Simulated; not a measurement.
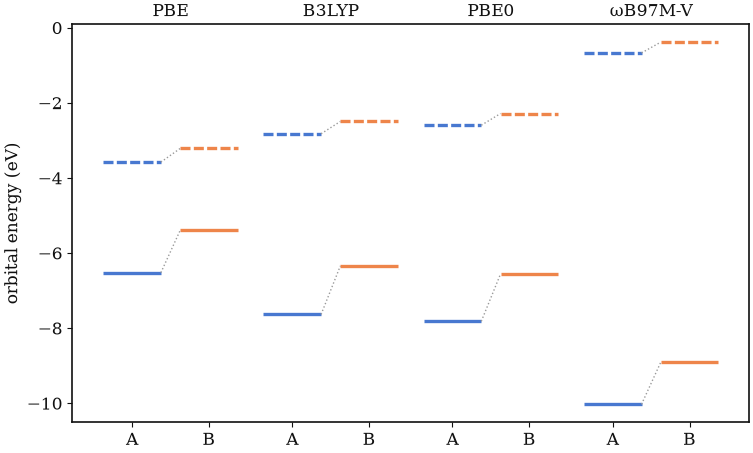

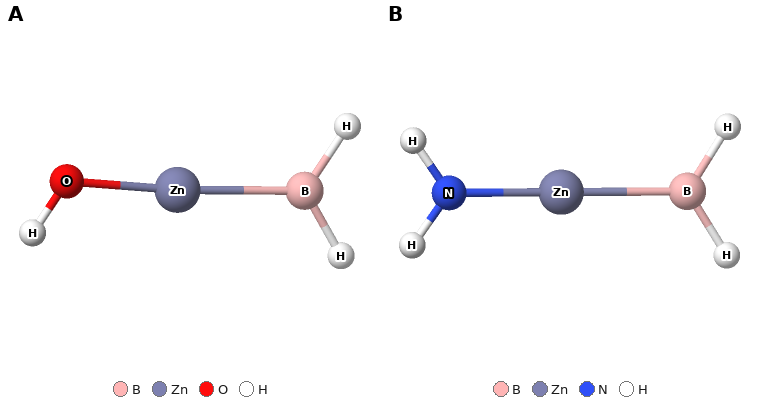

One change: A, ZnBH₃O (SMILES [BH2][Zn][OH]), becomes B, ZnBNH₄ (SMILES [BH2][Zn][NH2]). OH on Zn is replaced by NH₂. HOMO (solid) and LUMO (dashed) computed in def2-TZVPP at PBE0-D4/def2-TZVP geometries, both minima by their frequencies, gas phase.

**What does the change do to HOMO and LUMO?**

PBE: the HOMO rises by 1.12 eV, the LUMO rises by 0.36 eV, and the separation goes from 2.94 to 2.18 eV. B3LYP: the HOMO rises by 1.29 eV, the LUMO rises by 0.33 eV, and the separation goes from 4.81 to 3.85 eV. PBE0: the HOMO rises by 1.26 eV, the LUMO rises by 0.31 eV, and the separation goes from 5.22 to 4.27 eV. ωB97M-V: the HOMO rises by 1.12 eV, the LUMO rises by 0.29 eV, and the separation goes from 9.36 to 8.52 eV.

**Do the functionals agree on the effect?**

They agree on the direction for both levels; the HOMO shift lies between 1.12 and 1.29 eV and the LUMO shift between 0.29 and 0.36 eV, while the separations themselves differ by up to 6.4 eV between functionals.
